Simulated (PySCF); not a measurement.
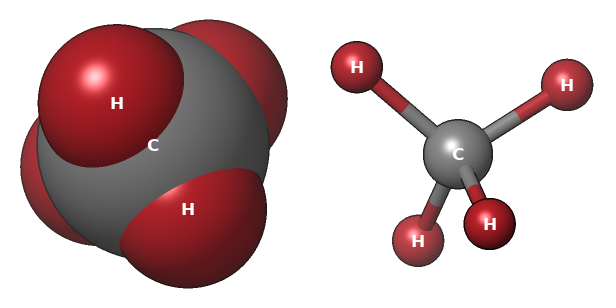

Two views of one molecule.

The geometry was computed by an optimisation with PBE0-D4/def2-TZVP. No frequency run is at hand to confirm it as a minimum.

Q: Count the atoms of each element.

A: CH4, 5 atoms: 1 carbon and 4 hydrogen.

Q: Which point group does it belong to?

A: Td.

Q: How many sets of symmetry-equivalent atoms are there?

A: 2: 1 C, 4 H.

Q: Count the bonded pairs by element.

A: 4 C–H. Sticks follow a distance rule.

Time and hardware: the PBE0-D4/def2-TZVP relaxation behind this (5 atoms in its input) took 3.1 s on 4 threads of Arm Neoverse V2. The host was shared with other jobs.
